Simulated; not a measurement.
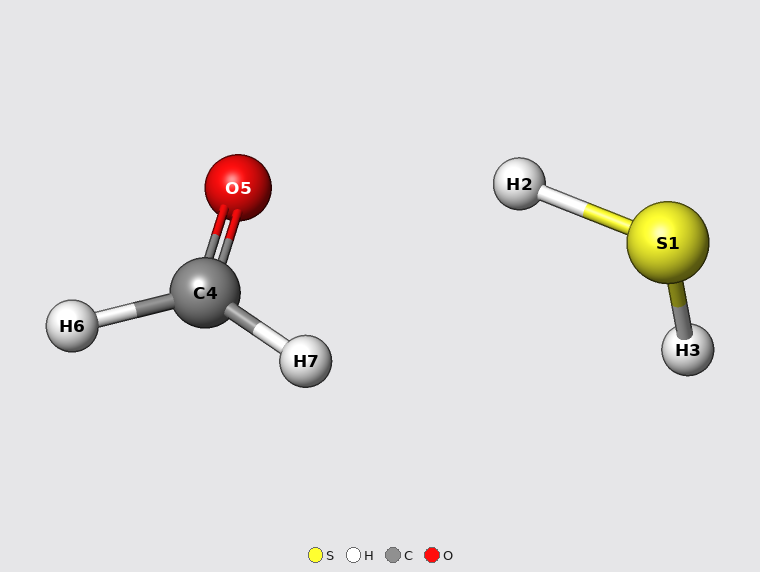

Harmonic vibrations computed with RKS PBE0-D4/def2-TZVP at a stationary point of the same level.

### How many imaginary frequencies does it have?

A minimum: no imaginary frequency, and the lowest mode lies at 87 cm⁻¹.

### How many vibrational modes are there, and where do they lie?

15 modes: 87, 110, 128, 142, 213, 360, 1215, 1220, 1270, 1525, 1838, 2659, 2732, 2919, 2993 cm⁻¹.

Run time: the PBE0-D4/def2-TZVP vibrational analysis behind this (7 atoms in its input) needed 28 s (wall time) on 2 threads of Intel Xeon 6975P-C. The host was shared with other jobs. The program was a development build.
